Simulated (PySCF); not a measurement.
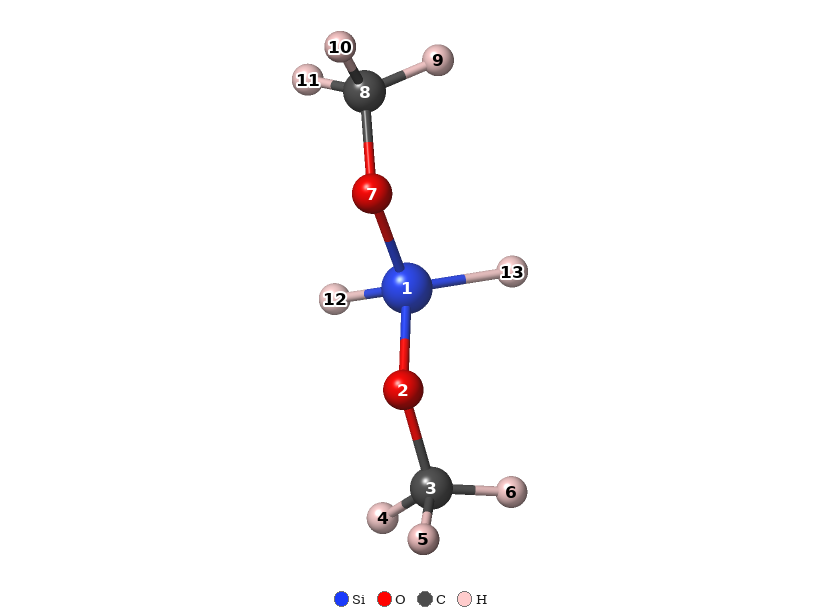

The geometry was computed by an optimisation with PBE0-D3(BJ)/def2-SVP. No frequency run is at hand to confirm it as a minimum.

List the bonds and their lengths.

| bond | length (Å) | order |
| --- | --- | --- |
| Si1–O2 | 1.650 | single |
| Si1–O7 | 1.649 | single |
| Si1–H12 | 1.498 | single |
| Si1–H13 | 1.498 | single |
| O2–C3 | 1.397 | single |
| C3–H4 | 1.106 | single |
| C3–H5 | 1.101 | single |
| C3–H6 | 1.106 | single |
| O7–C8 | 1.397 | single |
| C8–H9 | 1.106 | single |
| C8–H10 | 1.100 | single |
| C8–H11 | 1.106 | single |

The PBE0-D3(BJ)/def2-SVP geometry optimisation behind this (13 atoms in its input) needed 30 s on one thread of Arm Neoverse V1, with a peak memory of 0.45 GiB. The host was shared with other jobs, which can slow a run.
